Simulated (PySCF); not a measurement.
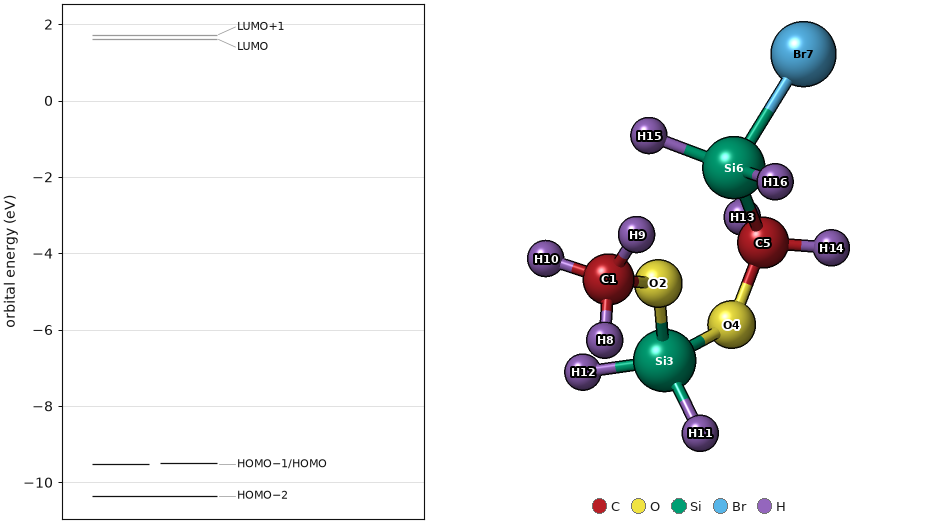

C₂H₉BrO₂Si₂, SMILES CO[SiH2]OC[SiH2]Br. Kohn-Sham orbital energies near the frontier, ωB97X-D/def2-SVPD with PySCF 2.14.0, at a GFN2-xTB geometry (no frequency check), isolated molecule; empty levels in grey, levels within 0.03 eV side by side.

Q: Where do the frontier orbitals lie?

A: HOMO at −9.50 eV, LUMO at 1.60 eV, 11.10 eV apart.

Q: Is the HOMO or the LUMO degenerate, or nearly so?

A: The HOMO is one of 2 levels within 0.03 eV and the LUMO stands alone.

Q: List the levels with the atoms that carry most of them (a dash for levels above zero or within 0.03 eV of another, where shares mean little).

A:
```csv
orbital,energy (eV),Löwdin shares
LUMO+1,1.73,–
LUMO,1.60,–
HOMO,−9.50,–
HOMO−1,−9.53,–
HOMO−2,−10.35,"O4 43 %, C5 12 %, Si3 12 %"
```

Known limits of this run: the tight-binding geometry is rougher than a DFT one and adds to the error; spin-orbit coupling is left out, and with Br it can shift these levels and split any degenerate set; one conformer of a flexible molecule; empty levels above zero depend strongly on the basis.

The TDDFT wB97X-D/def2-SVPD run behind this (16 atoms in its input) needed 2.1 min on one thread of Arm Neoverse N1, with a peak memory of 1.1 GiB. The host was shared with other jobs.
